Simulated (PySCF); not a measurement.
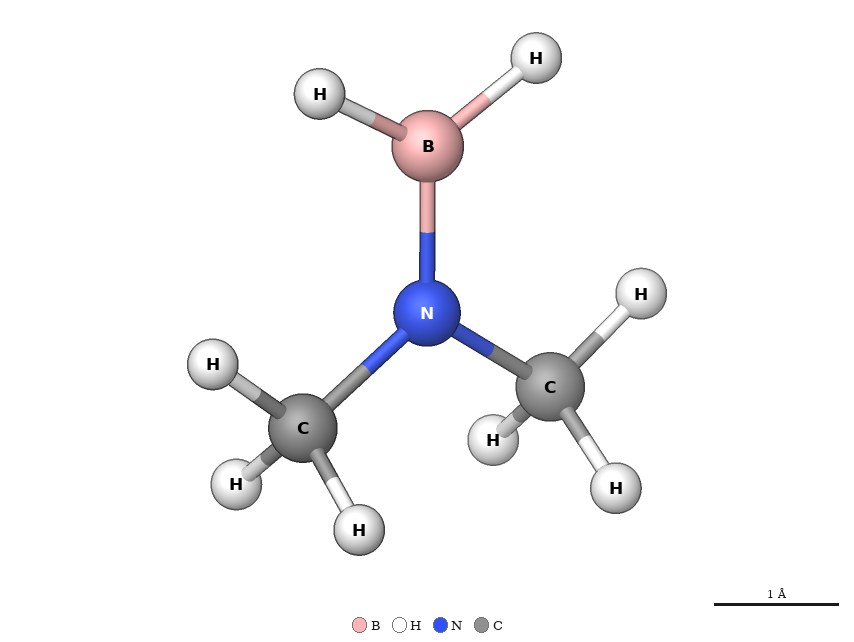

Source: calculation with PySCF.

**Count the atoms of each element.**

C2H8BN, 12 atoms: 2 carbon, 8 hydrogen, 1 boron and 1 nitrogen.

**What is its SMILES?**

BN(C)C

Run time: the PBE0-D3(BJ)/def2-SVP geometry optimisation behind this (12 atoms in its input) took 18 s (wall time) on one thread of Arm Neoverse V1, with a peak memory of 0.37 GiB. The host was shared with other jobs, which can slow a run.
